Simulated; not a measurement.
# GeH/GeH/GeH (chair multilayer): band gap by G0W0 on PBE

How far does one-shot GW move the PBE gap of GeH/GeH/GeH (chair multilayer)?

Method: PBE, then G0W0 on it, plane waves, PAW.

### Step 1. The starting structure

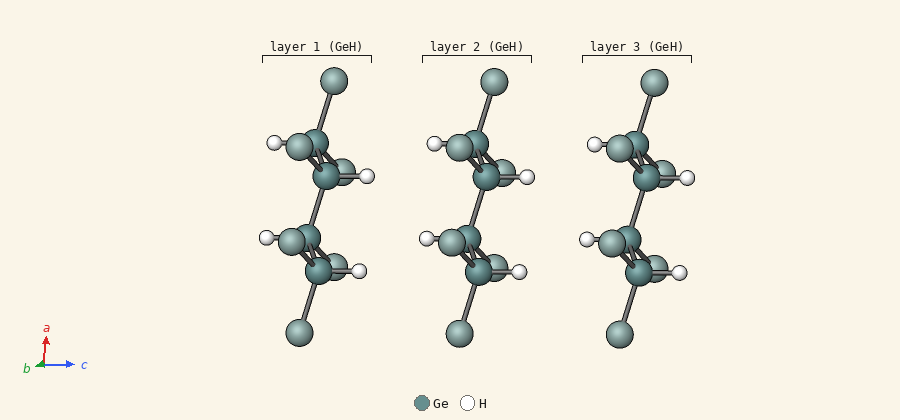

The cell as given, from the side, with the c axis across the page (germanium teal, hydrogen white). 2×1×1 cells are drawn. Some periodic images of atoms are drawn too.

The cell holds 12 atoms: 6 Ge and 6 H. Cell: a = 4.090 Å, b = 4.090 Å, c = 59.600 Å, α = 90.0°, β = 90.0°, γ = 120.0°. Regions: layer 1 (GeH), 4 atoms (2 Ge and 2 H); layer 2 (GeH), 4 atoms (2 Ge and 2 H); layer 3 (GeH), 4 atoms (2 Ge and 2 H). Vacuum lies along c.

As a file:

```cif
data_structure
_symmetry_space_group_name_H-M 'P 1'
_symmetry_Int_Tables_number 1
_cell_length_a 4.0900
_cell_length_b 4.0900
_cell_length_c 59.6000
_cell_angle_alpha 90.000
_cell_angle_beta 90.000
_cell_angle_gamma 120.000
_cell_volume 863.42
loop_
_atom_site_label
_atom_site_type_symbol
_atom_site_fract_x
_atom_site_fract_y
_atom_site_fract_z
_atom_site_occupancy
Ge1 Ge 0.33333 0.66667 0.40285 1
Ge2 Ge 0.66667 0.33333 0.39044 1
H3 H 0.33333 0.66667 0.42903 1
H4 H 0.66667 0.33333 0.36426 1
Ge5 Ge 0.33333 0.66667 0.50621 1
Ge6 Ge 0.66667 0.33333 0.49379 1
H7 H 0.33333 0.66667 0.53238 1
H8 H 0.66667 0.33333 0.46762 1
Ge9 Ge 0.33333 0.66667 0.60956 1
Ge10 Ge 0.66667 0.33333 0.59715 1
H11 H 0.33333 0.66667 0.63574 1
H12 H 0.66667 0.33333 0.57097 1
```

The start is a generated structure, not a measured one. In the band run's own cell and settings the largest force is 0.05 eV/Å. The Coulomb interaction is cut off across the vacuum.

### Step 2. Relaxation

The structure is relaxed first.

This step: DFT, PBE-D3(BJ), plane waves, PAW; PAW set soft_1.

input.yaml

```yaml
crystal:
  lattice:
    - [4.09, 0.0, 0.0]
    - [-2.045, 3.5420439015, 0.0]
    - [0.0, 0.0, 59.6]
  atoms:
    - { symbol: Ge, position: [0.3333333333, 0.6666666667, 0.402852349] }
    - { symbol: Ge, position: [0.6666666667, 0.3333333333, 0.3904362416] }
    - { symbol: H, position: [0.3333333333, 0.6666666667, 0.4290268456] }
    - { symbol: H, position: [0.6666666667, 0.3333333333, 0.3642617449] }
    - { symbol: Ge, position: [0.3333333333, 0.6666666667, 0.5062080537] }
    - { symbol: Ge, position: [0.6666666667, 0.3333333333, 0.4937919463] }
    - { symbol: H, position: [0.3333333333, 0.6666666667, 0.5323825504] }
    - { symbol: H, position: [0.6666666667, 0.3333333333, 0.4676174496] }
    - { symbol: Ge, position: [0.3333333333, 0.6666666667, 0.6095637584] }
    - { symbol: Ge, position: [0.6666666667, 0.3333333333, 0.597147651] }
    - { symbol: H, position: [0.3333333333, 0.6666666667, 0.6357382551] }
    - { symbol: H, position: [0.6666666667, 0.3333333333, 0.5709731544] }
  periodic: [true, true, false]
kpoints:
  mp_grid: { grid: [6, 6, 1] }
hamiltonian:
  xc: pbe
  dispersion: d3bj
  pseudopotentials: { kind: paw, paw: { folder: soft_1 } }
scf:
  occupations: { method: fermi_dirac, width: 0.02 }
relax:
  f_tol: 0.01
  max_steps: 100
  cell: {}
output:
  write_density: true
  write_potential: true
  elf: true
  volumetric_format: npy
```

Command:

```console
$ dft run input.yaml --threads 4 --pin off --max-ram 17510MiB --backend cpu --events-out ev --progress --plain --runs-dir out
```

Numbers of over 12 decimals in the logs are rounded to 6 here.

Output:

```text
Engine: dft, x86_64-unknown-linux-gnu
Pseudopotentials: kind: paw
Pseudopotential: Ge, paw, valence charge 14, recommended cutoff 420 eV (normal), soft_1/Ge.paw
Pseudopotential: H, paw, valence charge 1, recommended cutoff 420 eV (normal), soft_1/H.paw
Functional definition: PBE
  parameter kappa = 0.804
  parameter beta = 0.066725
  exchange = pbe_x(kappa = kappa, mu = beta*pi^2/3)
  correlation = pbe_c(beta = beta)
Crystal: 12 atoms, lattice volume = 863.423 Å³
Basis set: ecut = 420 eV, 16783 PW (Γ), exchange–correlation on 60×60×800 points (8 copies of the dense FFT grid, shifted against one another)
Bands: 57, of which v1, the nominal top of the filled ones, is band 45 counted from 1 (44 counted from 0)
Symmetry: 12 space group operations
Space group: P-3m1 (ITA 164), of the structure as read, at distance tolerance 9.5e-5 Å
k-points: 7 of 36
Non-local potential: Ge, projectors of the file, l = 0: 2, l = 1: 2, l = 2: 3, l = 3: 1
Non-local potential: H, projectors of the file, l = 0: 2, l = 1: 1
PAW form: soft (Blöchl's): semilocal exchange-correlation on the pseudo side does not see the compensation charge
PAW one-centre angular grid: Ge, 590 points (default); XC on 64 Gauss nodes
PAW one-centre angular grid: H, 110 points (default); XC on 64 Gauss nodes
Initial density: superposition of atomic densities (neutral atoms: chi_scale 0, normalization atom)
Initial wavefunctions: pseudopotential atomic-orbital guess
Functional: x = pbe(κ = 0.804, μ = 0.219515), c = pbe(β = 0.066725)
SCF iter   1: F=—  HF=-25866.527471 eV  |F-HF|=—  |Δ(HF+E_count)|=         —  Δρ=2.71e-2  dr2=5.32e0  ethr=3.10e-3  ⟨swp⟩=9.7  Hψ=1839  notcnv=0  defer=1
preconditioner: auto → Resta (q_TF=auto, 1.872 Å⁻¹)  ε∞=1.5  [insulator: Δε(μ)=0.901 eV  Ē_g=9.436 eV  σ=0.020 eV  W_gap=1.00  n_scr=100 (ndim 8)  ℏωp=6.9 eV  f_vac=0.696  D(μ)=0.00/eV (n_scr^D=0)  ε∞_Penn≈1.5  vacuum switching on, ρ_ref=6.5e-3 e/Å³]
SCF iter   2: F=—  HF=-25865.308581 eV  |F-HF|=—  |Δ(HF+E_count)|=    1.22e0  Δρ=1.16e-2  dr2=1.06e0  ethr=3.10e-3  ⟨swp⟩=3.6  Hψ=640  notcnv=0  defer=22
SCF iter   3: F=—  HF=-25865.052527 eV  |F-HF|=—  |Δ(HF+E_count)|=   2.56e-1  Δρ=1.33e-3  dr2=1.28e-2  ethr=1.18e-3  ⟨swp⟩=4.0  Hψ=622  notcnv=0  defer=22
SCF iter   4: F=—  HF=-25865.050303 eV  |F-HF|=—  |Δ(HF+E_count)|=   2.22e-3  Δρ=5.11e-4  dr2=3.34e-3  ethr=1.42e-5  ⟨swp⟩=4.1  Hψ=943  notcnv=0  defer=22
SCF iter   5: F=—  HF=-25865.050887 eV  |F-HF|=—  |Δ(HF+E_count)|=   5.84e-4  Δρ=2.42e-4  dr2=2.25e-3  ethr=3.71e-6  ⟨swp⟩=3.4  Hψ=802  notcnv=0  defer=22
SCF iter   6: F=—  HF=-25865.050700 eV  |F-HF|=—  |Δ(HF+E_count)|=   1.87e-4  Δρ=9.07e-5  dr2=1.39e-4  ethr=2.50e-6  ⟨swp⟩=2.4  Hψ=495  notcnv=0  defer=22
SCF iter   7: F=—  HF=-25865.050680 eV  |F-HF|=—  |Δ(HF+E_count)|=   1.98e-5  Δρ=3.35e-5  dr2=1.85e-5  ethr=1.54e-7  ⟨swp⟩=2.3  Hψ=701  notcnv=0  defer=22
SCF iter   8: F=—  HF=-25865.050680 eV  |F-HF|=—  |Δ(HF+E_count)|=   3.00e-7  Δρ=5.43e-6  dr2=3.29e-7  ethr=2.06e-8  ⟨swp⟩=3.3  Hψ=789  notcnv=0  defer=22
SCF iter   9: F=-25865.050680 eV  HF=-25865.050680 eV  |F-HF|=8.16e-9  |Δ(HF+E_count)|=   4.35e-7  Δρ=8.72e-7  dr2=9.57e-9  ethr=1.11e-10  ⟨swp⟩=11.6  Hψ=2931  notcnv=0
SCF 1 converged in 9 iterations: F = -25865.050680 eV  dr2 = 9.57e-9
  greatest PAW one-centre occupation: 0.998 electrons in one spin orbital (limit 2), on the Ge atom at site 9 (counted from 0), in its partial waves of l = 2
relax step   1: F+E_penalty+E_count = -25865.05068043 eV  Δ(F+E_penalty+E_count) = +0.000e0 eV  max|allowed force component| = 1.335e-1 eV/Å  Δτ_max = 0.0000 Å  P = -2.340 N/m  Ω = 863.423 Å³  fix = [c, alpha, beta]  reactions: c -0.000 N/m  (9 SCF iters, dr2 threshold 1.00e-7 eV, accepted)
[... from here on, the SCF cycles and remarks between the steps are left out ...]
relax step   2: F+E_penalty+E_count = -25865.09698631 eV  Δ(F+E_penalty+E_count) = -4.631e-2 eV  max|allowed force component| = 4.789e-2 eV/Å  Δτ_max = 0.1505 Å  P = -0.699 N/m  Ω = 848.077 Å³  energy of the carried Pulay correction = +1.618e-3 eV  fix = [c, alpha, beta]  reactions: c -0.000 N/m  (7 SCF iters, dr2 threshold 1.20e-6 eV, accepted)
relax step   3: F+E_penalty+E_count = -25865.12434385 eV  Δ(F+E_penalty+E_count) = -2.736e-2 eV  max|allowed force component| = 4.985e-2 eV/Å  Δτ_max = 0.1953 Å  P = +0.352 N/m  Ω = 838.347 Å³  energy of the carried Pulay correction = +2.659e-3 eV  fix = [c, alpha, beta]  reactions: c +0.000 N/m  (7 SCF iters, dr2 threshold 1.78e-7 eV, accepted)
relax step   4: F+E_penalty+E_count = -25865.14934454 eV  Δ(F+E_penalty+E_count) = -2.500e-2 eV  max|allowed force component| = 5.621e-2 eV/Å  Δτ_max = 0.1961 Å  P = +0.452 N/m  Ω = 838.710 Å³  energy of the carried Pulay correction = +2.620e-3 eV  fix = [c, alpha, beta]  reactions: c +0.000 N/m  (8 SCF iters, dr2 threshold 1.55e-7 eV, accepted)
relax step   5: F+E_penalty+E_count = -25865.17402788 eV  Δ(F+E_penalty+E_count) = -2.468e-2 eV  max|allowed force component| = 9.292e-2 eV/Å  Δτ_max = 0.1952 Å  P = +0.065 N/m  Ω = 840.422 Å³  energy of the carried Pulay correction = +2.436e-3 eV  fix = [c, alpha, beta]  reactions: c +0.000 N/m  (8 SCF iters, dr2 threshold 1.97e-7 eV, accepted)
relax step   6: F+E_penalty+E_count = -25865.19745113 eV  Δ(F+E_penalty+E_count) = -2.342e-2 eV  max|allowed force component| = 4.547e-2 eV/Å  Δτ_max = 0.1915 Å  P = +0.006 N/m  Ω = 843.133 Å³  energy of the carried Pulay correction = +2.145e-3 eV  fix = [c, alpha, beta]  reactions: c +0.000 N/m  (7 SCF iters, dr2 threshold 5.40e-7 eV, accepted)
relax step   7: F+E_penalty+E_count = -25865.21688281 eV  Δ(F+E_penalty+E_count) = -1.943e-2 eV  max|allowed force component| = 1.730e-2 eV/Å  Δτ_max = 0.1911 Å  P = -0.007 N/m  Ω = 843.583 Å³  energy of the carried Pulay correction = +2.097e-3 eV  fix = [c, alpha, beta]  reactions: c -0.000 N/m  (8 SCF iters, dr2 threshold 1.29e-7 eV, accepted)
relax step   8: F+E_penalty+E_count = -25865.22811337 eV  Δ(F+E_penalty+E_count) = -1.123e-2 eV  max|allowed force component| = 5.798e-3 eV/Å  Δτ_max = 0.1947 Å  P = +0.046 N/m  Ω = 844.755 Å³  energy of the carried Pulay correction = +1.972e-3 eV  fix = [c, alpha, beta]  reactions: c +0.000 N/m  (8 SCF iters, dr2 threshold 1.87e-8 eV, accepted)
relax step   9: F+E_penalty+E_count = -25865.22883022 eV  Δ(F+E_penalty+E_count) = -7.169e-4 eV  max|allowed force component| = 3.626e-3 eV/Å  Δτ_max = 0.0964 Å  P = +0.020 N/m  Ω = 846.111 Å³  energy of the carried Pulay correction = +1.827e-3 eV  fix = [c, alpha, beta]  reactions: c +0.000 N/m  (10 SCF iters, accepted)
relax step  10: F+E_penalty+E_count = -25865.22901158 eV  Δ(F+E_penalty+E_count) = -1.814e-4 eV  max|allowed force component| = 1.022e-3 eV/Å  Δτ_max = 0.0288 Å  P = +0.007 N/m  Ω = 845.883 Å³  energy of the carried Pulay correction = +1.851e-3 eV  fix = [c, alpha, beta]  reactions: c +0.000 N/m  (10 SCF iters, accepted)
relax step  11: F+E_penalty+E_count = -25865.22730227 eV  Δ(F+E_penalty+E_count) = +1.709e-3 eV  max|allowed force component| = 7.534e-4 eV/Å  Δτ_max = 0.0000 Å  P = -0.005 N/m  Ω = 845.883 Å³  fix = [c, alpha, beta]  reactions: c -0.000 N/m  stress off target by 4.94e-3 N/m on what of the cell is left free  SCF on the basis re-selected at this cell (its energy is not comparable with the rows above)  (7 SCF iters)
basis re-selected at this cell: Δ(F+E_penalty+E_count) = +1.709e-3 eV, ΔP = -0.012 N/m vs the last step (what re-selecting the basis moved, of the pressure what is left beyond the Pulay correction that the steps carried, after the strain that the cell walked since its last selection, with what the two solves' SCF thresholds leave and, on support functions, any second-order correction that the steps lacked; it is no m [...]
WARN: The output density's exchange-correlation potential varies sharply where the density is thin. Do not read a vacuum level from v_tot or v_xc, or from such a field of the output density. On a cell that repeats whose density bears no net charge and no dipole along the vacuum's axis use v_es (v_loc + v_h of the components); under efield.dipole_correction with no amplitude use v_es + v_field, which holds any externa [...]
SCF converged after 7 iterations
Free energy (F): -25865.227302 eV
Harris-Foulkes:  -25865.227302 eV  (|F-HF|=2.36e-10)
Internal energy: -25865.227302 eV  (E = F + TS)
E sigma→0 (E₀):  -25865.227302 eV
Fermi energy:    -4.427054 eV
--- Per-component energies (eV) ---
  E_band       = -2020.744958
  E_kinetic    = 633.310775
  E_local      = -547015.454073  (includes V_loc(G=0)·N_el)
  E_nonlocal   = 1314.857823
  E_hartree    = 272632.651917
  E_xc         = -479.736353
  E_vxc        = -454.882105  (∫ρ·V_xc dr)
  E_paw        = -12089.412595  (= ΣΔE_a)
  E_vpaw       = -1763.875644  (= ΣTr[D̂ρ^β])
  E_aug_tail   = -0.005518  (compensation charges beyond the density's cutoff)
  E_ewald      = 259139.965332
  E_disp       = -1.404611  (pairwise vdW)
  E_smearing   = -0.000000  (= −TS)
  E_closure    = -0.000000  (closes the sum)
  Σ components = -25865.227302   (vs F -25865.227302, Δ=0.00e0)
--- Forces (eV/Å), atoms counted from 1 ---
  atom   1  Ge    -0.00000000     0.00000000     0.00008888
  atom   2  Ge     0.00000000    -0.00000000     0.00015067
  atom   3  H      0.00000000     0.00000000     0.00075336
  atom   4  H     -0.00000000     0.00000000    -0.00044514
  atom   5  Ge    -0.00000000     0.00000000     0.00073628
  atom   6  Ge     0.00000000    -0.00000000    -0.00073628
  atom   7  H      0.00000000    -0.00000000     0.00074691
  atom   8  H     -0.00000000     0.00000000    -0.00074691
  atom   9  Ge    -0.00000000     0.00000000    -0.00015067
  atom  10  Ge     0.00000000    -0.00000000    -0.00008888
  atom  11  H      0.00000000    -0.00000000     0.00044514
  atom  12  H     -0.00000000     0.00000000    -0.00075336
  max |Σ_I F_I| component: 4.77e-18 eV/Å
--- 2D stress c σ (N/m, compression-positive) ---
       -0.004941       0.000000      -0.000000
        0.000000      -0.004941      -0.000000
       -0.000000      -0.000000      -0.000000
  P = ½ c Tr σ = -0.0049 N/m
--- Band table (eV; the first three rows and the last of 7) ---
  k-point 0: bands = [... 41 lower, -4.9178, -4.9178, -4.8878, -4.8878, -3.9845, -3.7263, -3.6268, -0.9535 (-0.9535°), ... 8 higher]
  k-point 1: bands = [... 41 lower, -6.5037, -5.4921, -5.4355, -5.4017, -2.5695, -2.4789, -2.3627, -1.0398 (-1.0398°), ... 8 higher]
  k-point 2: bands = [... 41 lower, -7.2602, -6.2127, -6.1528, -6.1162, -3.0231, -2.8010, -2.6493, -1.2328, ... 8 higher]
  k-point 6: bands = [... 41 lower, -8.0063, -8.0063, -7.6048, -7.6048, -1.3106, -1.1356, -1.1356, -0.6680, ... 8 higher]
  ° read free of the cell's end (the report's vacuum.weakly_bound_levels)
--- Relaxed structure (10 steps of the walk, 10 accepted, 1 SCFs on fresh bases) ---
  F+E_penalty+E_count = -25865.22730227 eV   max|allowed force component| = 7.534e-4 eV/Å   (the final SCF, on the basis selected at the relaxed cell)
  cell:  # Å, volume = 845.8830 Å³
    - [4.048244, 0, 0]
    - [-2.024122, 3.505882, 0]
    - [0, 0, 59.6]
  atoms:
    - { symbol: Ge, position: [0.333333, 0.666667, 0.425232] }
    - { symbol: Ge, position: [0.666667, 0.333333, 0.412914] }
    - { symbol: H, position: [0.333333, 0.666667, 0.451180] }
    - { symbol: H, position: [0.666667, 0.333333, 0.386901] }
    - { symbol: Ge, position: [0.333333, 0.666667, 0.506113] }
    - { symbol: Ge, position: [0.666667, 0.333333, 0.493887] }
    - { symbol: H, position: [0.333333, 0.666667, 0.532066] }
    - { symbol: H, position: [0.666667, 0.333333, 0.467934] }
    - { symbol: Ge, position: [0.333333, 0.666667, 0.587086] }
    - { symbol: Ge, position: [0.666667, 0.333333, 0.574768] }
    - { symbol: H, position: [0.333333, 0.666667, 0.613099] }
    - { symbol: H, position: [0.666667, 0.333333, 0.548820] }
```

Elapsed: 24 s, on 4 threads of AMD EPYC 9R45, shared host; peak memory 1.6 GiB.

The steps of the relaxation:

| step | energy less that of the first step (eV) | largest force component (eV/Å) | volume (Å³) |
| --- | --- | --- | --- |
| 1 | 0.0000 | 0.1335 | 863.42 |
| 2 | -0.0463 | 0.0479 | 848.08 |
| 3 | -0.0737 | 0.0498 | 838.35 |
| 4 | -0.0987 | 0.0562 | 838.71 |
| 5 | -0.1233 | 0.0929 | 840.42 |
| 6 | -0.1468 | 0.0455 | 843.13 |
| 7 | -0.1662 | 0.0173 | 843.58 |
| 8 | -0.1774 | 0.0058 | 844.76 |
| 9 | -0.1781 | 0.0036 | 846.11 |
| 10 | -0.1783 | 0.0010 | 845.88 |
| 11* | -0.1766 | 0.0008 | 845.88 |

Relaxation steps marked * repeat the geometry before them on a plane-wave basis chosen anew for their cell, so energy and pressure can jump there.

Forces are held to the 12 operations that the run works with; a distortion that breaks them can't arise in this run.

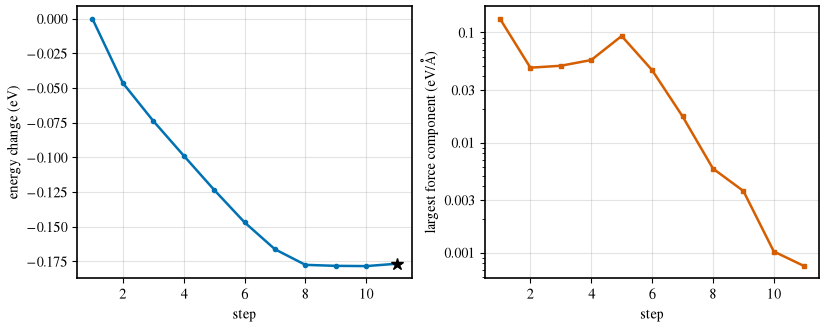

Energy and largest force along the relaxation. Stars mark steps on a basis chosen anew.

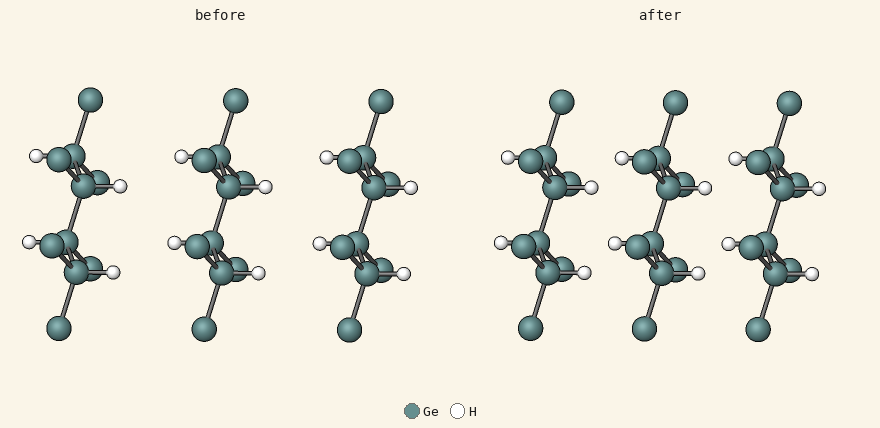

The structure before and after the relaxation, drawn at the same scale.

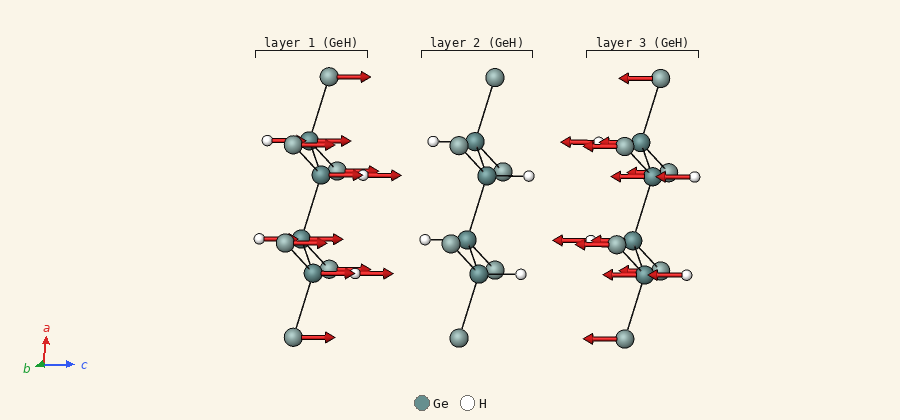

Displacements in the relaxation, scaled, measured against the changing cell; the longest in the cell stands for 1.35 Å. 2×1×1 cells are drawn. Some periodic images of atoms are drawn too.

| cell as run | before | after | change |
| --- | --- | --- | --- |
| a (Å) | 4.090 | 4.048 | -1.0 % |
| b (Å) | 4.090 | 4.048 | -1.0 % |

The atoms that moved most (Å, along periodic axes as changes of fractional coordinates times the final cell, across vacuum about the mean position):

```
atom     dx     dy      dz  length
  H4  0.000  0.000   1.349   1.349
 H11  0.000  0.000  -1.349   1.349
 Ge9  0.000  0.000  -1.340   1.340
 Ge2  0.000  0.000   1.340   1.340
 Ge1  0.000  0.000   1.334   1.334
Ge10  0.000  0.000  -1.334   1.334
  H3  0.000  0.000   1.320   1.320
 H12  0.000  0.000  -1.320   1.320
```

The program's warnings for this run: xc potential rough in thin density.

(Part 1 of 3 ends here.)

[Paths, hosts, dates, memory and timing lines, banners, echoed tables and standing remarks are left out of the program output.]

[Logs are printed without paths, hosts, clocks, repeated set-up lines and the standing remarks that a program may print on its own settings, such as how far it seeks lower states.]

[Runs of the session that timed out or met a known fault of the program may be left out.]

[Cells called generated may have been cut or substituted from an entry of the Crystallography Open Database or the Materials Project.]

[Hosts, paths, dates, database ids (printed as entryN), source tags and the programs' standing remarks are cut or masked in the printed files.]
